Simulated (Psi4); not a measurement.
**A workflow on SiH4O2 (SMILES O[SiH2]O)**

We compute a structure relaxation (singlet SiH4O2, PBE0/def2-SVPD), then the energy (doublet [SiH4O2]+, UPBE0/def2-SVPD), then a structure relaxation (doublet [SiH4O2]+, UPBE0/def2-SVPD), then a single-point energy (doublet [SiH4O2]−, UPBE0/def2-SVPD), then a geometry optimisation (doublet [SiH4O2]−, UPBE0/def2-SVPD) of H4O2Si. 

Program for the calculation: Psi4 1.11.

### Step 1. Starting point

SiH4O2 has 7 atoms, charge 0, and is taken as a singlet. SMILES: `O[SiH2]O`. Geometry: relaxed at PBE0-D4/def2-TZVP. This is one conformer, not always the lowest. The run starts from this shape.

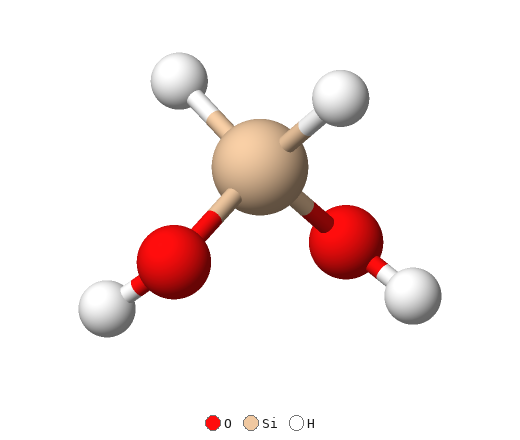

The structure, seen from a chosen angle (oxygen red, silicon light orange, hydrogen white).

### Step 2. A geometry optimisation at PBE0/def2-SVPD (density fitting) (run 1)

The input, input.in:

```
memory 1600 MB

molecule {
  0 1
  O     -1.385150    -0.243860    -0.354380
  Si     0.051410     0.422210     0.079240
  O      1.274030    -0.668570     0.183160
  H     -1.456660    -0.615580    -1.234790
  H      0.526670     1.393040    -0.933360
  H     -0.229300     1.048860     1.391580
  H      1.219010    -1.336090     0.868560
  symmetry c1
}

set {
  basis def2-SVPD
}

optimize("pbe0")
```

Started as:

```bash
$ psi4 -i input.in -o input.out -n 1
```

input.out:

```text
[...]
  Running in c1 symmetry.
[...]
  Nuclear repulsion =  120.473951977127712
[...]
  Multiplicity = 1
[...]
  Nalpha       = 17
  Nbeta        = 17
[...]
    Number of basis functions: 102
[...]
   @DF-RKS iter   1:  -441.66731331117057   -2.16191e-01   8.48605e-03 DIIS/ADIIS
[...]
   @DF-RKS iter   6:  -441.95158781618426   -3.63798e-12   3.99203e-09 DIIS
[...]
    Orbital Energies [Eh]
    ---------------------
    Doubly Occupied:
       1A    -66.296149     2A    -19.225836     3A    -19.225836
       4A     -5.375245     5A     -3.714622     6A     -3.713225
       7A     -3.711643     8A     -1.032413     9A     -1.014115
      10A     -0.600872    11A     -0.546327    12A     -0.446161
      13A     -0.416096    14A     -0.410491    15A     -0.352805
      16A     -0.345348    17A     -0.330512
[...]
  @DF-RKS Final Energy:  -441.95158781618426
   => Energetics <=
    Nuclear Repulsion Energy =            118.8563533023089605
    One-Electron Energy =                -846.9517500862458519
    Two-Electron Energy =                 315.9164935776767038
    DFT Exchange-Correlation Energy =     -29.7726846099241023
    Empirical Dispersion Energy =           0.0000000000000000
    VV10 Nonlocal Energy =                  0.0000000000000000
    Total Energy =                       -441.9515878161842579
[...]
 Multipole Moments:
 ------------------------------------------------------------------------------------
     Multipole            Electronic (a.u.)      Nuclear  (a.u.)        Total (a.u.)
 ------------------------------------------------------------------------------------
 L = 1.  Multiply by 2.5417464519 to convert [e a0] to [Debye]
 Dipole X            :         -0.1063384            0.0705987           -0.0357396
 Dipole Y            :         -0.8731993            0.5796780           -0.2935213
 Dipole Z            :         -0.1638547            0.1087824           -0.0550724
 Magnitude           :                                                    0.3007740
[...]
  -Total Gradient:
     Atom            X                  Y                   Z
    ------   -----------------  -----------------  -----------------
       1        0.000050394308    -0.000017978048     0.000028934301
       2        0.000004329154     0.000034965004     0.000006604402
       3       -0.000051979929     0.000005662157    -0.000031251908
       4       -0.000066369038     0.000021750637     0.000069048626
       5       -0.000024448584    -0.000001372542    -0.000020416894
       6        0.000022531719    -0.000014240906     0.000017485477
       7        0.000072589848     0.000029080122    -0.000059547432
[...]
```

The script printed:

```text
Optimizer: Optimization complete!
```

It took 39 s on 1 thread of AMD EPYC 7R43 (Zen 3), shared host; peak memory 0.69 GiB.

Step by step:

```
step  energy from the first frame kept (eV)  largest force (eV/Å)
   0                                 0.0000                0.9492
   1                                -0.0254                0.2464
   2                                -0.0264                0.0312
   3                                -0.0265                0.0104
   4                                -0.0266                0.0051
```

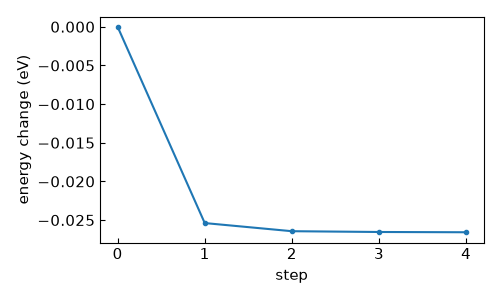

Energy along the run.

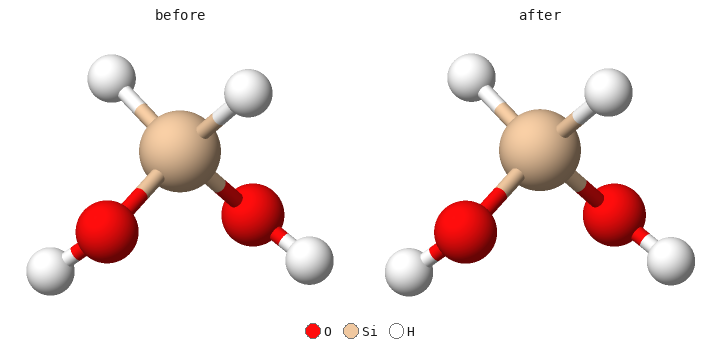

Before and after, at one scale.

After the run. Bond lengths: O1–Si2 1.669 Å, Si2–O3 1.669 Å, O1–H4 0.960 Å, Si2–H5 1.486 Å, Si2–H6 1.486 Å, O3–H7 0.960 Å. Angles: O1–Si2–O3 113.3°, O1–Si2–H5 111.4°, O1–Si2–H6 103.7°, O3–Si2–H5 103.7°, O3–Si2–H6 111.4°, Si2–O1–H4 118.4°, Si2–O3–H7 118.4°, H5–Si2–H6 113.7°.

### Step 3. The doublet cation: a single-point energy at UPBE0/def2-SVPD (density fitting) (run 2)

The input, h4o2si.xyz:

```xyz
7
H4O2Si
O     -1.404857    -0.247494    -0.365856
Si     0.052591     0.431891     0.081047
O      1.291837    -0.680523     0.191726
H     -1.482190    -0.626049    -1.244549
H      0.535732     1.397285    -0.939476
H     -0.237396     1.052592     1.399196
H      1.240942    -1.354976     0.872834
```

The input, run.py:

```python
import psi4

psi4.set_memory(1600000000)
psi4.set_num_threads(1)
psi4.core.set_output_file('output.dat', False)

with open('h4o2si.xyz') as f:
    atoms = ''.join(f.readlines()[2:])
geom = psi4.geometry('1 2\n' + atoms + 'symmetry c1')

psi4.set_options({
    'basis': 'def2-SVPD',
    'reference': 'uks',
})

e_tot = psi4.energy('pbe0')
print(f'total energy {e_tot:.8f} hartree = {e_tot * 27.211386:.5f} eV')
```

Started as:

```bash
$ python run.py
```

output.dat:

```text
[...]
  Running in c1 symmetry.
[...]
  Nuclear repulsion =  118.856349406775863
[...]
  Multiplicity = 2
[...]
  Nalpha       = 17
  Nbeta        = 16
[...]
    Number of basis functions: 102
[...]
   @DF-UKS iter   1:  -441.25603508226953    1.39372e-01   8.12568e-03 DIIS/ADIIS
[...]
   @DF-UKS iter  13:  -441.53403392378010   -4.64334e-07   7.49529e-07 DIIS
[...]
   @S^2 Observed:                7.600769275E-01
[...]
    Orbital Energies [Eh]
    ---------------------
    Alpha Occupied:
       1A    -66.569244     2A    -19.512738     3A    -19.512737
       4A     -5.649169     5A     -3.988641     6A     -3.986438
       7A     -3.986159     8A     -1.310125     9A     -1.292077
      10A     -0.870033    11A     -0.813801    12A     -0.725490
      13A     -0.692397    14A     -0.677053    15A     -0.639495
      16A     -0.624307    17A     -0.616376
    Alpha Virtual:
      18A     -0.206417    19A     -0.193960    20A     -0.152204
      21A     -0.132708    22A     -0.128260    23A     -0.117421
      24A     -0.066414    25A     -0.059253    26A     -0.050785
[...]
  @DF-UKS Final Energy:  -441.53403392378010
   => Energetics <=
    Nuclear Repulsion Energy =            118.8563494067758626
    One-Electron Energy =                -837.7501805968021245
    Two-Electron Energy =                 306.8589904285681200
    DFT Exchange-Correlation Energy =     -29.4991931623219443
    Empirical Dispersion Energy =           0.0000000000000000
    VV10 Nonlocal Energy =                  0.0000000000000000
    Total Energy =                       -441.5340339237801004
[...]
 Multipole Moments:
 ------------------------------------------------------------------------------------
     Multipole            Electronic (a.u.)      Nuclear  (a.u.)        Total (a.u.)
 ------------------------------------------------------------------------------------
 L = 1.  Multiply by 2.5417464519 to convert [e a0] to [Debye]
 Dipole X            :         -0.0518188            0.0705990            0.0187802
 Dipole Y            :         -0.4254306            0.5796792            0.1542486
 Dipole Z            :         -0.0798569            0.1087827            0.0289258
 Magnitude           :                                                    0.1580570
[...]
```

Standard output:

```text
total energy -441.53403392 hartree = -12014.75303 eV
```

It took 17 s on 1 thread of AMD EPYC 7R43 (Zen 3), shared host; peak memory 0.64 GiB.

### Step 4. The doublet cation: a geometry optimisation at UPBE0/def2-SVPD (density fitting) (run 3)

The input, job.dat:

```
memory 1600 mb

molecule geom {
  1 2
  O     -2.65479497    -0.46769588    -0.69136764
  Si     0.09938259     0.81615571     0.15315663
  O      2.44121813    -1.28600209     0.36230963
  H     -2.80093316    -1.18306115    -2.35185676
  H      1.01238676     2.64048597    -1.77535234
  H     -0.44861342     1.98911060     2.64409723
  H      2.34504052    -2.56053355     1.64941721
  units bohr
  symmetry c1
}

set basis def2-SVPD
set reference uks
set geom_maxiter 50

optimize("pbe0")
```

Started as:

```bash
$ psi4 -i job.dat -o job.out -n 1
```

job.out:

```text
[...]
  Running in c1 symmetry.
[...]
  Nuclear repulsion =  118.856349442785714
[...]
  Multiplicity = 2
[...]
  Nalpha       = 17
  Nbeta        = 16
[...]
    Number of basis functions: 102
[...]
   @DF-UKS iter   1:  -441.25603504813978    1.39372e-01   8.12568e-03 ADIIS/DIIS
[...]
   @DF-UKS iter   7:  -441.56171571822011   -8.75389e-12   6.92031e-09 DIIS
[...]
   @S^2 Observed:                7.597973776E-01
[...]
  @DF-UKS Final Energy:  -441.56171571822011
   => Energetics <=
    Nuclear Repulsion Energy =            120.4656872735954636
    One-Electron Energy =                -841.1819801642959646
    Two-Electron Energy =                 308.6716526995193703
    DFT Exchange-Correlation Energy =     -29.5170755270389762
    Empirical Dispersion Energy =           0.0000000000000000
    VV10 Nonlocal Energy =                  0.0000000000000000
    Total Energy =                       -441.5617157182201140
[...]
 Multipole Moments:
 ------------------------------------------------------------------------------------
     Multipole            Electronic (a.u.)      Nuclear  (a.u.)        Total (a.u.)
 ------------------------------------------------------------------------------------
 L = 1.  Multiply by 2.5417464519 to convert [e a0] to [Debye]
 Dipole X            :         -0.0996390            0.0657388           -0.0339002
 Dipole Y            :         -0.8182226            0.5398362           -0.2783864
 Dipole Z            :         -0.1535355            0.1012992           -0.0522363
 Magnitude           :                                                    0.2852663
[...]
  -Total Gradient:
     Atom            X                  Y                   Z
    ------   -----------------  -----------------  -----------------
       1        0.000012370961     0.000010158794     0.000008014294
       2        0.000011189052     0.000092725929     0.000017330718
       3       -0.000009276171     0.000014989437    -0.000003270106
       4        0.000007884353     0.000015724950     0.000001544893
       5       -0.000030513322    -0.000029863646     0.000036859147
       6        0.000024319820    -0.000020915413    -0.000046384023
       7       -0.000003890779     0.000016405899     0.000004523345
[...]
```

Standard output:

```text
Optimizer: Optimization complete!
```

It took 3.3 min on 1 thread of AMD EPYC 7R43 (Zen 3), shared host; peak memory 0.7 GiB.

The path in brief:

```
step  energy from the first frame kept (eV)  largest force (eV/Å)
   0                                 0.0000                1.3332
   1                                -0.2484                1.5381
   2                                -0.4829                0.9803
   3                                -0.6264                0.3659
   4                                -0.6961                0.1760
   5                                -0.7317                0.1488
   6                                -0.7429                0.1197
   7                                -0.7496                0.0846
   8                                -0.7519                0.0440
   9                                -0.7526                0.0334
  10                                -0.7530                0.0388
  11                                -0.7531                0.0212
  12                                -0.7532                0.0092
  13                                -0.7533                0.0049
```

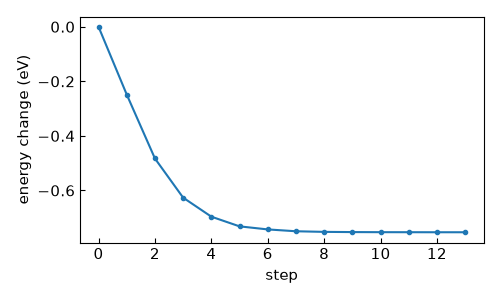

Energy along the run.

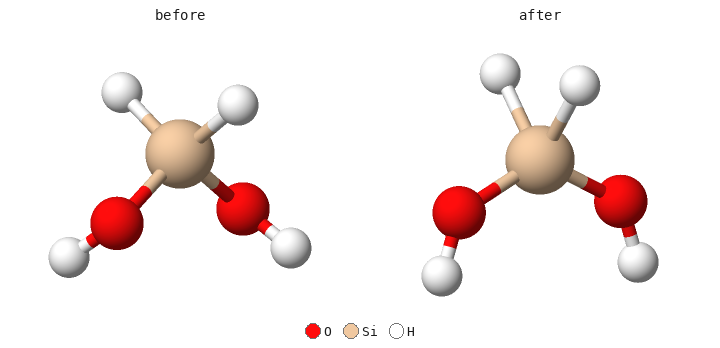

Before and after, at one scale.

After the run. Bond lengths: O1–Si2 1.600 Å, Si2–O3 1.600 Å, O1–H4 0.966 Å, Si2–H5 1.566 Å, Si2–H6 1.566 Å, O3–H7 0.966 Å. Angles: O1–Si2–O3 128.4°, O1–Si2–H5 109.1°, O1–Si2–H6 109.2°, O3–Si2–H5 109.2°, O3–Si2–H6 109.1°, Si2–O1–H4 134.4°, Si2–O3–H7 134.4°, H5–Si2–H6 82.1°.

(Part 1 of 2 ends here.)
